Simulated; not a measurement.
## ZnSe: phonon calculation

The run: phonon calculation of ZnSe (P6₃/mmc, 4 atoms in the cell). Method and program: DFT, PBEsol, plane waves, PAW.

The structure was built on a prototype by a generator. The run did not end well. The geometry comes from this level: PBEsol.

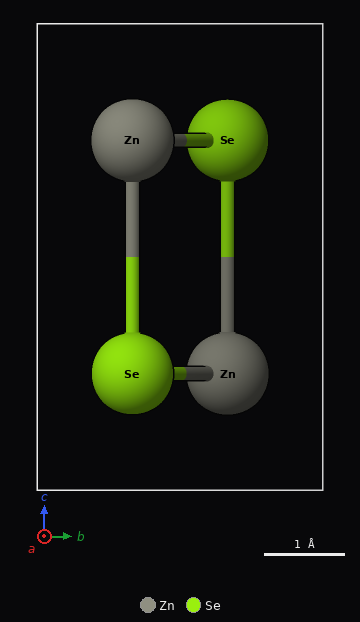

**Figure 1.** The input geometry (ball-and-stick view of the cell of the calculation, along the a axis). Near neighbours in the crystal (not all of them lie inside the picture): Zn has 5 Se at 2.41 to 2.95 Å; Se has 5 Zn at 2.41 to 2.95 Å.

### The input
```yaml
crystal:
  lattice:
    - [4.165837051, 0.0, 0.0]
    - [-2.0829185255, 3.6077207142, 0.0]
    - [0.0, 0.0, 5.8984709982]
  atoms:
    - { symbol: Zn, position: [0.3333333333, 0.6666666667, 0.25] }
    - { symbol: Zn, position: [0.6666666667, 0.3333333333, 0.75] }
    - { symbol: Se, position: [0.6666666667, 0.3333333333, 0.25] }
    - { symbol: Se, position: [0.3333333333, 0.6666666667, 0.75] }
kpoints:
  mp_grid: { grid: [6, 6, 4] }
hamiltonian:
  xc: pbesol
scf:
  occupations: { method: fixed }
phonons:
  method: dfpt
  dielectric: true
  qpoints: [[0, 0, 0]]
  rigid_motions: translations
```

Run on 2 threads of Intel Xeon @ 2.50GHz (Skylake/Cascade Lake), 189 GiB of memory available, shared host.

Command:
```bash
dft run input.yaml --threads 2 --pin off --max-ram 2211MiB --backend cpu --events-out ev --progress --plain --runs-dir out
```

### Log
```
Engine: dft, x86_64-unknown-linux-gnu
Pseudopotentials: kind: paw
Pseudopotential: Zn, paw, valence charge 12, recommended cutoff 420 eV (normal), Zn.paw
Pseudopotential: Se, paw, valence charge 16, recommended cutoff 420 eV (normal), Se.paw
Functional definition: PBEsol
  exchange = pbesol_x
  correlation = pbesol_c
Crystal: 4 atoms, lattice volume = 88.649 Å³
Basis set: ecut = 420 eV, 1669 PW (Γ), exchange–correlation on 60×60×80 points (8 copies of the dense FFT grid, shifted against one another)
Bands: 34, of which v1, the nominal top of the filled ones, is band 28 counted from 1 (27 counted from 0)
Symmetry: 24 space group operations
k-points: 47 of 144 (irreducible under 2 space group operations, time reversal used)
Non-local potential: Zn, projectors of the file, l = 0: 2, l = 1: 2, l = 2: 3, l = 3: 1
Non-local potential: Se, projectors of the file, l = 0: 2, l = 1: 2, l = 2: 3, l = 3: 1
PAW form: soft (Blöchl's): semilocal exchange-correlation on the pseudo side does not see the compensation charge
PAW frozen core: Zn, regenerated for the run's functional, and the local potential with it (the file was generated under x = pbe(κ = 0.804, μ = 0.2195149727645171), c = pbe(β = 0.06672455060314922))
PAW frozen core: Se, regenerated for the run's functional, and the local potential with it (the file was generated under x = pbe(κ = 0.804, μ = 0.2195149727645171), c = pbe(β = 0.06672455060314922))
PAW one-centre angular grid: Zn, 590 points (default); XC on 64 Gauss nodes
PAW one-centre angular grid: Se, 590 points (default); XC on 64 Gauss nodes
Initial density: superposition of atomic densities (neutral atoms: chi_scale 0, normalization atom), corrected by the library's trained network
Initial wavefunctions: pseudopotential atomic-orbital guess
Functional: x = pbesol(κ = 0.804, μ = 0.12345679012345678), c = pbesol(β = 0.046)
SCF iter   1: F=—  HF=-17412.158713 eV  |F-HF|=—  |Δ(HF+E_count)|=         —  Δρ=3.99e-3  dr2=1.11e-2  ethr=1.77e-3  ⟨swp⟩=5.0  Hψ=5895  notcnv=0  defer=185
preconditioner: auto → Resta (q_TF=auto, 2.527 Å⁻¹)  ε∞=5.6  [insulator: Δε(μ)=0.048 eV  Ē_g=11.002 eV  n_scr=22 (ndim 8)  ℏωp=23.7 eV  f_vac=0.114  ε∞_Penn≈5.6]
SCF iter   2: F=—  HF=-17412.155404 eV  |F-HF|=—  |Δ(HF+E_count)|=   3.31e-3  Δρ=1.33e-3  dr2=2.31e-3  ethr=1.98e-5  ⟨swp⟩=2.0  Hψ=2820  notcnv=0  defer=188
SCF iter   3: F=—  HF=-17412.155012 eV  |F-HF|=—  |Δ(HF+E_count)|=   3.92e-4  Δρ=1.04e-3  dr2=8.92e-4  ethr=4.12e-6  ⟨swp⟩=2.0  Hψ=2374  notcnv=0  defer=188
SCF iter   4: F=—  HF=-17412.154917 eV  |F-HF|=—  |Δ(HF+E_count)|=   9.53e-5  Δρ=2.71e-4  dr2=8.65e-5  ethr=1.59e-6  ⟨swp⟩=2.0  Hψ=2355  notcnv=0  defer=188
SCF iter   5: F=—  HF=-17412.154952 eV  |F-HF|=—  |Δ(HF+E_count)|=   3.49e-5  Δρ=1.20e-4  dr2=1.68e-5  ethr=1.54e-7  ⟨swp⟩=2.0  Hψ=2367  notcnv=0  defer=79
SCF iter   6: F=—  HF=-17412.154971 eV  |F-HF|=—  |Δ(HF+E_count)|=   1.90e-5  Δρ=2.77e-5  dr2=9.05e-7  ethr=3.00e-8  ⟨swp⟩=2.0  Hψ=2294  notcnv=0  defer=74
SCF iter   7: F=—  HF=-17412.154972 eV  |F-HF|=—  |Δ(HF+E_count)|=   9.25e-7  Δρ=9.89e-6  dr2=9.84e-8  ethr=1.62e-9  ⟨swp⟩=2.1  Hψ=2499  notcnv=0  defer=74
SCF iter   8: F=—  HF=-17412.154972 eV  |F-HF|=—  |Δ(HF+E_count)|=   1.52e-7  Δρ=1.63e-6  dr2=2.38e-9  ethr=1.76e-10  ⟨swp⟩=2.0  Hψ=2840  notcnv=0  defer=74
SCF iter   9: F=—  HF=-17412.154972 eV  |F-HF|=—  |Δ(HF+E_count)|=  7.57e-10  Δρ=7.10e-7  dr2=2.80e-10  ethr=4.26e-12  ⟨swp⟩=2.0  Hψ=2840  notcnv=0  defer=74
SCF iter  10: F=-17412.154972 eV  HF=-17412.154972 eV  |F-HF|=5.46e-11  |Δ(HF+E_count)|=  5.49e-10  Δρ=1.13e-7  dr2=1.15e-11  ethr=1.00e-12  ⟨swp⟩=11.0  Hψ=10338  notcnv=0
SCF 1 converged in 10 iterations: F = -17412.154972 eV  dr2 = 1.15e-11
  greatest PAW one-centre occupation: 1.000 electrons in one spin orbital (limit 2), on the Se atom at site 3 (counted from 0), in its partial waves of l = 2
```

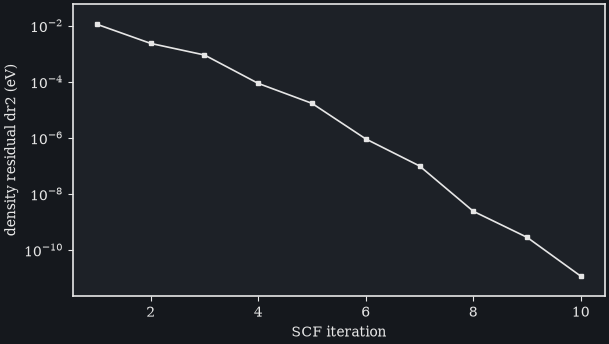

**Figure 2.** Convergence of the self-consistent field: density residual dr2 against the SCF iteration. The run ended after 10 iterations.

```
NSCF: frozen V_eff on 35 k-points
DFPT response loops at Γ: preconditioner auto → Resta (q_TF=auto, 2.527 Å⁻¹)  ε∞=69.7 (no band partly filled); β = 1.00, the filter's whole step (`scf.mixing.beta` (0.50) is not read by the response loops at its default; to damp them type it under 1.00, their step now; it binds the ground state too); Broyden in place of MSR1
Step failed. What follows is not a result of the run: it is the report of the last solve that finished, which converged after 10 SCF iterations.
Free energy (F): -17412.154972 eV
Harris-Foulkes:  -17412.154972 eV  (|F-HF|=5.46e-11)
Internal energy: -17412.154972 eV  (E = F + TS)
E sigma→0 (E₀):  -17412.154972 eV
Fermi energy:    7.407072 eV
--- Per-component energies (eV) ---
  E_band       = -752.569801
  E_kinetic    = 500.636970
  E_local      = -8682.988552  (includes V_loc(G=0)·N_el)
  E_nonlocal   = 46.667015
  E_hartree    = 4021.543160
  E_xc         = -477.695615
  E_vxc        = -300.818079  (∫ρ·V_xc dr)
  E_paw        = -7319.021398  (= ΣΔE_a)
  E_vpaw       = -359.151477  (= ΣTr[D̂ρ^β])
  E_aug_tail   = -0.001881  (compensation charges beyond the density's cutoff)
  E_ewald      = -5504.906282
  E_core_change = 3.611611  (= ΣΔE_core)
  E_smearing   = -0.000000  (= −TS)
  E_closure    = -0.000000  (closes the sum)
  Σ components = -17412.154972   (vs F -17412.154972, Δ=0.00e0)
--- Band table (eV; the first three rows and the last of 47) ---
  k-point 0: bands = ["-39.8489", "-39.8489", "-39.8489", "-39.8489", "-39.7840", "-39.7840", "-39.7835", "-39.7835", "-39.7683", "-39.7683", "-6.3627", "-5.2732", "0.2183", "0.2183", "0.2455", "0.2455", "0.6351", "0.6415", "0.6415", "0.7379", "0.7379", "1.0236", "2.6529", "5.6603", "5.6603", "6.6983", "6.6983", "7.4071", "7.4194", "8.2086", "12.0779", "12.0779", "13.6660", "13.6660"]
  k-point 1: bands = ["-39.8489", "-39.8489", "-39.8489", "-39.8489", "-39.7840", "-39.7840", "-39.7836", "-39.7836", "-39.7683", "-39.7683", "-6.2220", "-5.4542", "0.2168", "0.2168", "0.2352", "0.2352", "0.6112", "0.6607", "0.6607", "0.7279", "0.7279", "0.7802", "3.3550", "5.8048", "5.8048", "6.0834", "6.5407", "6.5407", "7.8316", "9.4756", "12.1122", "12.1122", "13.1829", "13.1829"]
  k-point 2: bands = ["-39.8489", "-39.8489", "-39.8489", "-39.8489", "-39.7838", "-39.7838", "-39.7838", "-39.7838", "-39.7683", "-39.7683", "-5.8581", "-5.8581", "0.2203", "0.2203", "0.2203", "0.2203", "0.6066", "0.6066", "0.6988", "0.6988", "0.6988", "0.6988", "4.6469", "4.6469", "6.1655", "6.1655", "6.1655", "6.1655", "9.0454", "9.0454", "12.4622", "12.4622", "12.4622", "12.4622"]
  k-point 46: bands = ["-39.8490", "-39.8490", "-39.8489", "-39.8488", "-39.7840", "-39.7839", "-39.7837", "-39.7835", "-39.7682", "-39.7682", "-5.4886", "-5.1955", "0.3794", "0.3987", "0.4874", "0.5019", "0.5143", "0.5332", "0.6237", "0.7113", "0.7540", "0.8610", "2.0607", "2.4679", "3.7679", "4.8291", "5.2956", "6.5621", "10.4248", "10.9837", "12.6263", "13.1013", "13.5664", "14.1016"]
End of that report.
Error: the field response needs the Berry phase's gradient on the k-mesh, which is undefined here: in spin channel 0, the occupied spaces of the k-point (0.0000, 0.0000, 0.0000) (fractional) and its neighbour (0.0000, 0.0000, -0.2500) away have decoupled. A denser mesh along that step (kpoints.mp_grid for the run's own mesh) may help, unless the gap nearly closes between the two points
```

### Outcome

| quantity | value |
| --- | --- |
| outcome | ended with an error |
| space group (tolerance 0.01 Å) | P6₃/mmc (194) |
| wall time | 22 s (CPU time 37 s) |
| peak memory | 0.71 GiB |

The run ended with an error: “the field response needs the Berry phase's gradient on the k-mesh, which is undefined here: in spin channel 0, the occupied spaces of the k-point (0.0000, 0.0000, 0.0000) (fractional) and its neighbour (0.0000, 0.0000, -0.2500) away have decoupled …”
